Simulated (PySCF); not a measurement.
**C₄H₇FO (SMILES CC(=O)CCF): density, localisation and related maps**

```xyz
13

C     1.9465   -0.4543   -0.1534
C     0.6251    0.1115   -0.5584
O     0.3297    0.6553   -1.6064
C    -0.4011    0.1536    0.5478
C    -1.8090    0.4035    0.0270
F    -2.8112    0.1328    0.8764
H     1.8609   -1.6182    0.0894
H     2.6695   -0.2315   -0.9474
H     2.3423    0.1305    0.8180
H    -0.2101    0.9332    1.3070
H    -0.4223   -0.7903    1.1428
H    -1.9642    1.5104   -0.2766
H    -1.9046   -0.2896   -0.9139
```

Geometry: GFN2-xTB, normal-mode sample at 300 K.

Theory: B3LYP/def2-SVPD, SCF density, gas phase (PySCF).

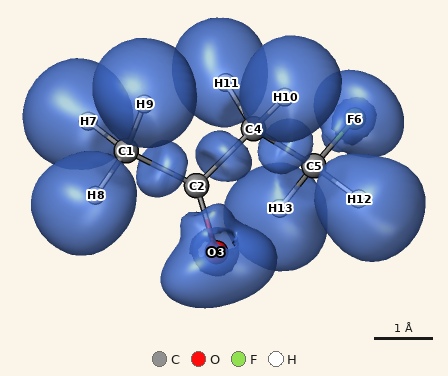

Figure 1. Isosurface of the ELF at 0.75 (blue), seen at a tilt. Core shells and regions of very low density are left out.

Identify the bonds, lone pairs and shells in this picture.

The surface consists of three regions between bonded C–C atoms (shared pairs), seven regions around hydrogen nuclei, one region on F in which the atom's valence shell and bonds are merged and one region on O in which the atom's valence shell and bonds are merged. Profiles from the grid: C–O (1.22 Å): the ELF peaks at about 0.90 between the atoms: a multiple bond. C–F (1.34 Å): the ELF peaks at about 0.85 between the atoms: a polar covalent bond.

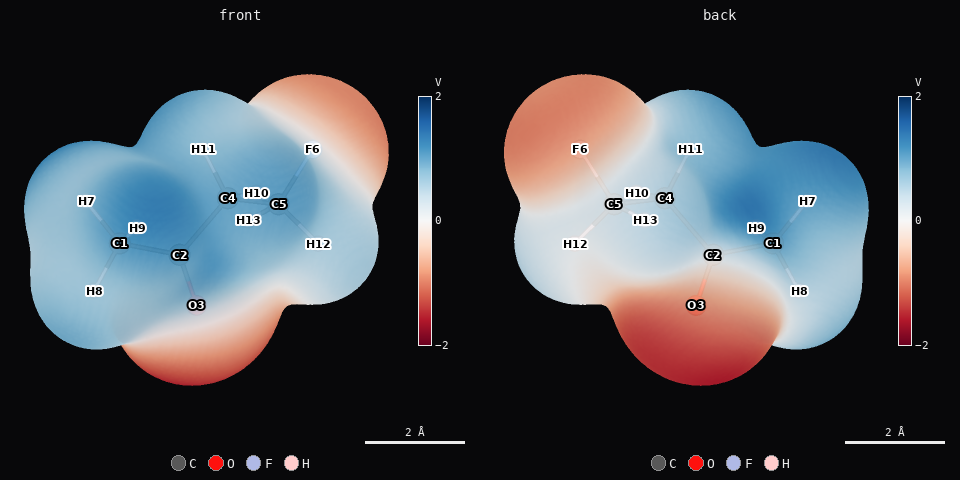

Figure 2. The electrostatic potential painted on the density surface at 0.002 e/bohr³, seen from the front and from behind; red is negative and blue positive.

Describe the electrostatic potential map.

The most negative region (about −1.6 V) lies over O3, the most positive (about +1.4 V) over C2, H7 and H9. O3 is a likely acceptor of a hydrogen bond.

How polar is the molecule by this calculation?

Its dipole moment is 3.05 D.

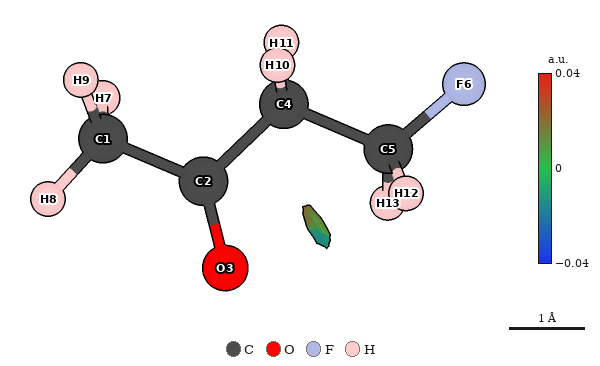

Figure 3. Non-covalent interaction (NCI) plot: the surface where the reduced density gradient is 0.5, for densities under 0.05 a.u., coloured by sign(λ₂)ρ; seen across its widest extent.

What holds or crowds the atoms apart from the covalent bonds?

Between C5 and H13 on one side and O3 and C2 on the other: a weak contact, attractive (blue-green) on one side and crowded (olive to red) on the other.

The TDDFT B3LYP/def2-SVPD run behind this (13 atoms in its input) took 19 s (wall time) on one thread of Arm Neoverse V2, with a peak memory of 0.74 GiB. The host was shared with other jobs, which can slow a run.
